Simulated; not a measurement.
# Bands of TiO₂ along high-symmetry lines, by shell

A single layer of TiO₂ with a hexagonal cell, 1.9 Å from its lowest to its highest nuclei, with a = 2.958 Å in the plane. Computed with PBEsol (a plane-wave cutoff of 420 eV and 12 × 12 × 1 k-points). The size of the dots shows how much of each state lies on each shell, as shares of the weight projected on atoms.

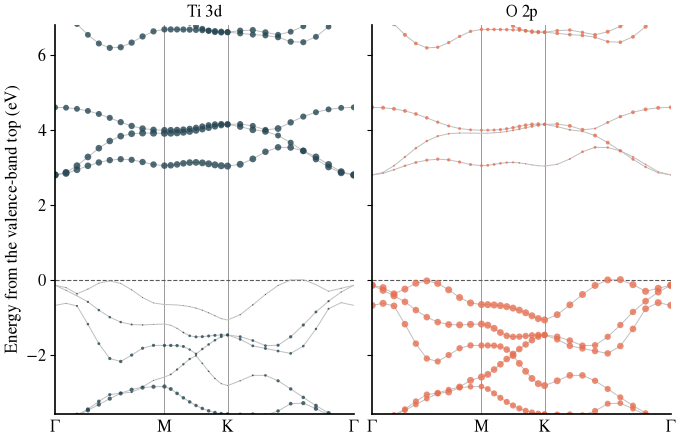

At the valence-band top, between Γ and K (about 40 % of the way from Γ), nearly all of the weight lies on O 2p. At the conduction-band bottom, at Γ, nearly all of the weight lies on Ti 3d. Along this path the valence-band top lies between Γ and K (about 40 % of the way from Γ) and the conduction-band bottom at Γ. The gap between them is 2.79 eV and indirect; the smallest vertical gap is 2.94 eV, at Γ. PBEsol as a rule gives too small a gap, so the measured one is probably larger.

The run (SCF and bands, PBEsol, TiO2, 3 atoms, k-mesh 12×12×1, cutoff 420 eV) took 5.6 s on 4 threads of Arm Neoverse V1, shared host.
